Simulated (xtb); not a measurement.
# C3H10BNS (SMILES CSCB(C)N): GFN1-xTB

What is the vertical ionisation energy of C3H10BNS at GFN1-xTB? 

The calculation is run with xtb 6.7.1.

18 further runs of the same task are left out: 18 set aside as unsound or not needed.

## 1. The molecule

C3H10BNS: 16 atoms, total charge 0, spin state singlet. SMILES: `CSCB(C)N`. The coordinates come from a GFN2-xTB relaxation. This is one conformer, not always the lowest.

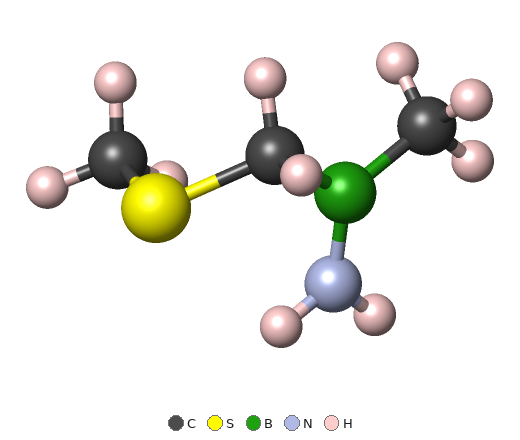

The structure, seen from a chosen angle (carbon dark grey, sulfur yellow, boron green, nitrogen light blue, hydrogen pink).

## 2. Energy and forces at GFN1-xTB

xcontrol

```
$chrg 0
$spin 0
$end
```

geom.xyz

```xyz
16
start
C     -0.28353000     2.30927000    -0.54585000
S      0.01104000     1.86470000     1.18868000
C      0.86187000     0.26300000     0.92453000
B     -0.05918000    -0.86189000     0.26603000
C      0.58780000    -1.98362000    -0.64884000
N     -1.41471000    -0.83162000     0.51967000
H     -0.82775000     3.24808000    -0.55050000
H     -0.86918000     1.52843000    -1.02252000
H      0.67065000     2.42983000    -1.05261000
H      1.77209000     0.48163000     0.36443000
H      1.16861000    -0.03857000     1.92716000
H     -0.13279000    -2.72627000    -0.98281000
H      1.04487000    -1.54972000    -1.53672000
H      1.38211000    -2.50879000    -0.12280000
H     -2.07678000    -1.50675000     0.17695000
H     -1.83511000    -0.11772000     1.09520000
```

Started as:

```sh
$ xtb geom.xyz --gfn 1 -I xcontrol --grad -P 1 > run.log 2> xtb.err
```

Standard output:

```text
* xtb version 6.7.1
[...]
          :  # basis functions                  50          :
[...]
          :  # electrons                        36          :
[...]
          :  Hamiltonian                  GFN1-xTB          :
[...]
          :  net charge                          0          :
          :  unpaired electrons                  0          :
[...]
   *** convergence criteria satisfied after 11 iterations ***
[...]
         ::                     SUMMARY                     ::
         :::::::::::::::::::::::::::::::::::::::::::::::::::::
         :: total energy             -20.101694438753 Eh    ::
         :: gradient norm              0.026596293018 Eh/a0 ::
         :: HOMO-LUMO gap              4.650439116853 eV    ::
         ::.................................................::
         :: SCC energy               -20.338319462131 Eh    ::
         :: -> electrostatic           0.017875507780 Eh    ::
         :: repulsion energy           0.242999035328 Eh    ::
         :: dispersion energy         -0.006374011950 Eh    ::
         :: halogen bond corr.         0.000000000000 Eh    ::
         :: add. restraining           0.000000000000 Eh    ::
         :: total charge               0.000000000000 e     ::
         :::::::::::::::::::::::::::::::::::::::::::::::::::::
[...]
        18        2.0000           -0.3747454             -10.1973 (HOMO)
        19                         -0.2038449              -5.5469 (LUMO)
[...]
     #   Z sym  total        # sym  WBO       # sym  WBO       # sym  WBO
 ---------------------------------------------------------------------------
     1   6 C    3.991 --     9 H    0.993     8 H    0.993     2 S    0.993
                             7 H    0.989
     2  16 S    2.064 --     1 C    0.993     3 C    0.967
     3   6 C    3.954 --    10 H    0.982     4 B    0.981     2 S    0.967
                            11 H    0.962
     4   5 B    3.419 --     6 N    1.361     5 C    0.995     3 C    0.981
     5   6 C    3.974 --     4 B    0.995    12 H    0.985    14 H    0.974
                            13 H    0.971
     6   7 N    3.280 --     4 B    1.361    15 H    0.932    16 H    0.924
     7   1 H    1.009 --     1 C    0.989
     8   1 H    1.015 --     1 C    0.993
     9   1 H    1.011 --     1 C    0.993
    10   1 H    1.010 --     3 C    0.982
[...]
          | TOTAL ENERGY              -20.101694438753 Eh   |
          | GRADIENT NORM               0.026596293018 Eh/α |
          | HOMO-LUMO GAP               4.650439116853 eV   |
           -------------------------------------------------
[...]
```

Standard error:

```text
normal termination of xtb
```

Run time: 0.042 s. Hardware: 1 thread of Intel Xeon Platinum 8375C at 2.90GHz (Ice Lake), shared host.

## 3. The doublet cation, same level

xcontrol

```
$chrg 1
$spin 1
$end
```

input.xyz

```xyz
16
C3H10BNS
C     -0.28353     2.30927    -0.54585
S      0.01104     1.86470     1.18868
C      0.86187     0.26300     0.92453
B     -0.05918    -0.86189     0.26603
C      0.58780    -1.98362    -0.64884
N     -1.41471    -0.83162     0.51967
H     -0.82775     3.24808    -0.55050
H     -0.86918     1.52843    -1.02252
H      0.67065     2.42983    -1.05261
H      1.77209     0.48163     0.36443
H      1.16861    -0.03857     1.92716
H     -0.13279    -2.72627    -0.98281
H      1.04487    -1.54972    -1.53672
H      1.38211    -2.50879    -0.12280
H     -2.07678    -1.50675     0.17695
H     -1.83511    -0.11772     1.09520
```

Started as:

```sh
$ xtb input.xyz -I xcontrol --gfn 1 --json --grad --parallel 1 > out.txt
```

Standard output:

```text
* xtb version 6.7.1
[...]
          :  # basis functions                  50          :
[...]
          :  # electrons                        35          :
[...]
          :  Hamiltonian                  GFN1-xTB          :
[...]
          :  net charge                          1          :
          :  unpaired electrons                  1          :
[...]
   *** convergence criteria satisfied after 19 iterations ***
[...]
         ::                     SUMMARY                     ::
         :::::::::::::::::::::::::::::::::::::::::::::::::::::
         :: total energy             -19.597784427471 Eh    ::
         :: gradient norm              0.054707242562 Eh/a0 ::
         :: HOMO-LUMO gap              5.246746999498 eV    ::
         ::.................................................::
         :: SCC energy               -19.834409450850 Eh    ::
         :: -> electrostatic           0.106710279634 Eh    ::
         :: repulsion energy           0.242999035328 Eh    ::
         :: dispersion energy         -0.006374011950 Eh    ::
         :: halogen bond corr.         0.000000000000 Eh    ::
         :: add. restraining           0.000000000000 Eh    ::
         :: total charge               1.000000000000 e     ::
         :::::::::::::::::::::::::::::::::::::::::::::::::::::
[...]
        18        1.0173           -0.6211218             -16.9016 (HOMO)
        19                         -0.4283074             -11.6548 (LUMO)
[...]
     #   Z sym  total        # sym  WBO       # sym  WBO       # sym  WBO
 ---------------------------------------------------------------------------
     1   6 C    3.941 --     2 S    1.004     7 H    0.975     9 H    0.958
                             8 H    0.957
     2  16 S    2.429 --     3 C    1.106     1 C    1.004     4 B    0.103
     3   6 C    3.904 --     2 S    1.106    11 H    0.950    10 H    0.945
                             4 B    0.818
     4   5 B    3.368 --     6 N    1.393     5 C    0.957     3 C    0.818
                             2 S    0.103
     5   6 C    3.977 --    13 H    0.962    14 H    0.962     4 B    0.957
                            12 H    0.951
     6   7 N    3.325 --     4 B    1.393    16 H    0.918    15 H    0.904
     7   1 H    0.993 --     1 C    0.975
     8   1 H    1.001 --     1 C    0.957
     9   1 H    0.993 --     1 C    0.958
[...]
          | TOTAL ENERGY              -19.597784427471 Eh   |
          | GRADIENT NORM               0.054707242562 Eh/α |
          | HOMO-LUMO GAP               5.246746999498 eV   |
           -------------------------------------------------
[...]
```

Standard error:

```text
normal termination of xtb
```

Run time: 0.042 s. Hardware: 1 thread of Intel Xeon Platinum 8375C at 2.90GHz (Ice Lake), shared host.

## 4. Results

At GFN1-xTB:

| quantity | value |
| --- | --- |
| singlet C3H10BNS: total energy | -20.10169 Eh |
| singlet C3H10BNS: dipole moment | 1.76 D |
| singlet C3H10BNS: HOMO energy | -10.20 eV |
| singlet C3H10BNS: LUMO energy | -5.55 eV |
| singlet C3H10BNS: HOMO–LUMO gap | 4.65 eV |
| singlet C3H10BNS: dispersion energy | -16.73 kJ/mol |
| singlet C3H10BNS: largest force on an atom | 0.910 eV/Å |
| doublet cation: total energy | -19.59778 Eh |
| doublet cation: HOMO energy (partly filled) | -16.90 eV |
| doublet cation: LUMO energy | -11.65 eV |
| doublet cation: dispersion energy | -16.73 kJ/mol |
| doublet cation: largest force on an atom | 1.763 eV/Å |
| vertical ionisation energy (to the doublet cation) | 13.712 eV |

In words: The vertical ionisation energy comes to 13.71 eV (1323 kJ/mol). The largest force (singlet C3H10BNS) is 0.91 eV/Å: the shape isn't a stationary point for this species at this level. No empirical shift is applied, and without it xTB methods put this difference several eV too high. Mulliken charges (doublet cation) run from -0.43 on N6 to +0.32 on B4.
